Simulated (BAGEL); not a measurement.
# BH2O (SMILES B[O]): CASPT2(11,10)/6-31G(d) (density fitting with qzvpp-jkfit, spherical functions)

Aim: the energy change on altering one bond length of BH2O at CASPT2(11,10)/6-31G* (density fitting with qzvpp-jkfit, spherical functions), from 2 runs. 

The calculation is run with BAGEL 1.2.2.

3 further runs of the same task are left out: 2 that didn't finish, 1 set aside as unsound or not needed. Runs told in other sessions of the task aren't counted.

## (1) The molecule

BH2O: 4 atoms, total charge 0, spin state doublet. SMILES: `B[O]`. The shape is that of a PBE0-D4/def2-TZVP optimisation.

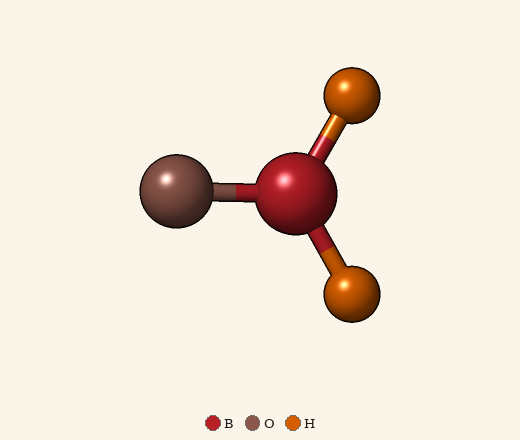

Viewed from a chosen angle; boron red, oxygen brown, hydrogen orange.

## (2) A single-point energy at CASPT2(11,10)/6-31G(d) (density fitting with qzvpp-jkfit, spherical functions)

The input, input.json:

```json
{ "bagel": [

{
  "title": "molecule",
  "basis": "6-31gs.json",
  "df_basis": "qzvpp-jkfit",
  "angstrom": true,
  "geometry": [
    { "atom": "B", "xyz": [   -0.001100,   -0.010300,   -0.015100 ] },
    { "atom": "O", "xyz": [    1.025300,   -0.340800,    0.676900 ] },
    { "atom": "H", "xyz": [   -1.052600,   -0.587700,    0.151600 ] },
    { "atom": "H", "xyz": [    0.083900,    0.878500,   -0.833600 ] }
  ]
},
{
  "title": "hf",
  "charge": 1
},
{
  "title": "casscf",
  "nstate": 1,
  "nact": 10,
  "nclosed": 2,
  "nspin": 1,
  "maxiter": 200,
  "natocc": true
},
{
  "title": "print",
  "file": "orbitals.molden",
  "orbitals": true
},
{
  "title": "smith",
  "method": "caspt2",
  "ms": true,
  "xms": true,
  "sssr": true,
  "shift": 0.0,
  "ncore": 2
}

]}
```

The basis set 6-31G* is read from a file made from the Basis Set Exchange's data (not shown).

Run with:

```console
$ BAGEL_NUM_THREADS=1 BAGEL input.json > input.out
```

Standard output:

```text
* using 1 threads per process

  ===============================================================
  ===============================================================

  *** Geometry ***

  { "atom" : "B", "xyz" : [     -0.002079,     -0.019464,     -0.028535 ] },
  { "atom" : "O", "xyz" : [      1.937536,     -0.644019,      1.279156 ] },
  { "atom" : "H", "xyz" : [     -1.989126,     -1.110592,      0.286482 ] },
  { "atom" : "H", "xyz" : [      0.158548,      1.660124,     -1.575276 ] },

  Number of auxiliary basis functions:      188

  Since a DF basis is specified, we compute 2- and 3-index integrals:
    o Being stored without compression. Storage requirement is 0.002 GB

  Number of basis functions:       32
  Number of electrons      :       15

    * METHOD: MOLECULE                             0.02

  *** RHF ***

  === Nuclear Repulsion ===
    25.0661859151

      * DIIS with orbital gradients will be used.

  === RHF iteration (6-31gs.json) ===
      0        -99.89518468          0.06351908           0.00
      1        -99.78761781          0.08577082           0.00
      2       -100.20292112          0.00930035           0.00
      3       -100.21895306          0.00433010           0.00
      4       -100.22442436          0.00143274           0.00
      5       -100.22484785          0.00023012           0.00
[... 5 lines of this table left out ...]
     11       -100.22485154          0.00000001           0.00
     12       -100.22485154          0.00000000           0.00
    * SCF iteration converged.

    * Permanent dipole moment:
           (    0.914687,    -0.294655,     0.616804) a.u.

    * METHOD: HF                                   0.05

  ---------------------------
      CASSCF calculation
  ---------------------------

    * nstate   :      1
    * nclosed  :      2
    * nact     :     10
    * nvirt    :     20
  === CASSCF iteration (6-31gs.json) ===

    * Using the second-order algorithm

      0  0      -100.71101517     2.88e-02      1.14

      1  0      -100.76321412     4.37e-03      1.25

      2  0      -100.78883402     2.16e-03      1.27

[... 39 lines of this table left out ...]

     23  0      -100.79444278     6.04e-09      1.19

    * Second-order optimization converged. *

     guess   0:   closed 11111.....           open .....1....

  === FCI iteration ===

      0  0      -100.67879934     2.21e-03      0.06
      1  0      -100.77560765     9.06e-04      0.06
      2  0      -100.79174299     3.35e-04      0.06
      3  0      -100.79393268     1.32e-04      0.06
      4  0      -100.79428475     6.84e-05      0.06
      5  0      -100.79440337     3.81e-05      0.06
[... 11 lines of this table left out ...]
     17  0      -100.79444278     1.23e-10      0.06
     18  0 *    -100.79444278     6.58e-11      0.06

     * ci vector, state   0, <S^2> = 0.7500
       22222a....     0.9698180963
       2222.a2...     0.0893982142
       222a2b..a.     0.0660505460
       222ab2a...     0.0552073129

    * METHOD: CASSCF                              32.23

    * METHOD: PRINT                                0.00

  === SMITH program ===

    * freezing 2 orbitals

    * Approximate memory requirement for SMITH calulation per MPI process:
      o Storage requirement for T-amplitude, lambda, and residual is 0.00 GB
      o Storage requirement for MO integrals is 0.00 GB
    * Calculating and saving rdm4f

    * Zeroth order energy : state  0       -7.6818936726

    * CASPT2 iteration is performed using redundant basis

      ---- iteration ----

        0    -0.13770994     0.01014899      0.16
        1    -0.13906783     0.00126000      0.16
        2    -0.13910095     0.00017736      0.16
        3    -0.13910155     0.00002701      0.16
        4    -0.13910157     0.00000331      0.17
        5    -0.13910157     0.00000049      0.16

      -------------------

    * CASPT2 energy : state  0     -100.9335443477
        reference weight              0.9619296197

    * METHOD: SMITH                               12.87

  ===============================================================
```

Run time: 46 s. Hardware: 1 thread of AMD EPYC 9B14 (Zen 4), shared host; peak memory 6.1 GiB.

## (3) The distorted shape, same level

The input, input.json:

```json
{ "bagel" : [

{
  "title" : "molecule",
  "basis" : "6-31gs.json",
  "df_basis" : "qzvpp-jkfit",
  "angstrom" : true,
  "geometry" : [
    { "atom" : "B", "xyz" : [    0.524656,    0.278404,   -0.098451 ] },
    { "atom" : "O", "xyz" : [    1.551056,   -0.052096,    0.593549 ] },
    { "atom" : "H", "xyz" : [   -1.052600,   -0.587700,    0.151600 ] },
    { "atom" : "H", "xyz" : [    0.609656,    1.167204,   -0.916951 ] }
  ]
},
{ "title" : "hf", "charge" : 1 },
{ "title" : "casscf", "nstate" : 1, "nact" : 10, "nclosed" : 2, "nspin" : 1, "maxiter" : 200, "natocc" : true },
{ "title" : "print", "file" : "orbitals.molden", "orbitals" : true },
{ "title" : "smith", "method" : "caspt2", "ms" : true, "xms" : true, "sssr" : true, "shift" : 0.0, "ncore" : 2 }

]}
```

The basis set 6-31G* is read from a file made from the Basis Set Exchange's data (not shown).

Run with:

```console
$ BAGEL_NUM_THREADS=1 BAGEL input.json > input.out
```

Standard output:

```text
* using 1 threads per process

  ===============================================================
  ===============================================================

  *** Geometry ***

  { "atom" : "B", "xyz" : [      0.991456,      0.526107,     -0.186045 ] },
  { "atom" : "O", "xyz" : [      2.931071,     -0.098447,      1.121645 ] },
  { "atom" : "H", "xyz" : [     -1.989126,     -1.110592,      0.286482 ] },
  { "atom" : "H", "xyz" : [      1.152083,      2.205696,     -1.732786 ] },

  Number of auxiliary basis functions:      188

  Since a DF basis is specified, we compute 2- and 3-index integrals:
    o Being stored without compression. Storage requirement is 0.002 GB

  Number of basis functions:       32
  Number of electrons      :       15

    * METHOD: MOLECULE                             0.02

  *** RHF ***

  === Nuclear Repulsion ===
    23.8950638882

      * DIIS with orbital gradients will be used.

  === RHF iteration (6-31gs.json) ===
      0        -99.80609128          0.06411993           0.00
      1        -99.44637898          0.10783448           0.00
      2       -100.15178492          0.00980947           0.00
[... 12 lines of this table left out ...]
     15       -100.17146771          0.00000001           0.00
    * SCF iteration converged.

    * Permanent dipole moment:
           (    1.928282,     0.041873,     0.666475) a.u.

    * METHOD: HF                                   0.05

  ---------------------------
      CASSCF calculation
  ---------------------------

    * nstate   :      1
    * nclosed  :      2
    * nact     :     10
    * nvirt    :     20
  === CASSCF iteration (6-31gs.json) ===

    * Using the second-order algorithm

      0  0      -100.67560675     2.21e-02      1.46

      1  0      -100.72558717     4.46e-03      1.69
[... 39 lines of this table left out ...]
     21  0      -100.75429591     6.10e-09      1.59

    * Second-order optimization converged. *

     guess   0:   closed 11111.....           open .....1....

  === FCI iteration ===

      0  0      -100.58870512     2.48e-03      0.06
      1  0      -100.72480642     1.15e-03      0.06
      2  0      -100.74773960     5.44e-04      0.06
[... 16 lines of this table left out ...]
     19  0      -100.75429591     4.38e-09      0.06
    ** throwing out 1 trial vectors **
     20  0      -100.75429591     1.91e-09      0.06
    ** throwing out 1 trial vectors **
     21  0      -100.75429591     8.31e-10      0.06
    ** throwing out 1 trial vectors **
     22  0      -100.75429591     3.79e-10      0.06
    ** throwing out 1 trial vectors **
     23  0      -100.75429591     2.13e-10      0.06
    ** throwing out 1 trial vectors **
     24  0      -100.75429591     1.40e-10      0.06
    ** throwing out 1 trial vectors **
     25  0 *    -100.75429591     8.71e-11      0.05

     * ci vector, state   0, <S^2> = 0.7500
       22222a....    -0.9431867796
       2222aba...    -0.1581516140
       2222.a2...    -0.0942324103
       222.2a.2..    -0.0933819619
       2222aab...    -0.0813238592
       2222baa...    -0.0768277549
       222ba2.a..    -0.0584122278

    * METHOD: CASSCF                              38.30

    * METHOD: PRINT                                0.00

  === SMITH program ===

    * freezing 2 orbitals

    * Approximate memory requirement for SMITH calulation per MPI process:
      o Storage requirement for T-amplitude, lambda, and residual is 0.00 GB
      o Storage requirement for MO integrals is 0.00 GB
    * Calculating and saving rdm4f

    * Zeroth order energy : state  0       -7.3042257962

    * CASPT2 iteration is performed using redundant basis

      ---- iteration ----

        0    -0.13234842     0.00963787      0.16
        1    -0.13355282     0.00117581      0.17
        2    -0.13358101     0.00016845      0.16
        3    -0.13358155     0.00002471      0.17
        4    -0.13358156     0.00000292      0.17
        5    -0.13358156     0.00000044      0.17

      -------------------

    * CASPT2 energy : state  0     -100.8878774748
        reference weight              0.9631735097

    * METHOD: SMITH                               12.98

  ===============================================================
```

Run time: 52 s. Hardware: 1 thread of AMD EPYC 9B14 (Zen 4), shared host; peak memory 6.1 GiB.

## (4) Outcome

Level: CASPT2(11,10)/6-31G* (density fitting with qzvpp-jkfit, spherical functions), 2 core orbitals frozen.

```
                                                         quantity          value
                                        first shape: total energy  -100.93354 Eh
                                    distorted shape: total energy  -100.88788 Eh
energy change with the B1–H3 bond stretched from 1.211 to 1.817 Å       1.243 eV
```

**Reading.** With the B1–H3 bond stretched from 1.211 to 1.817 Å the energy rises by 1.24 eV (29 kcal/mol). The first shape isn't relaxed at this level, so the change isn't measured from a minimum.
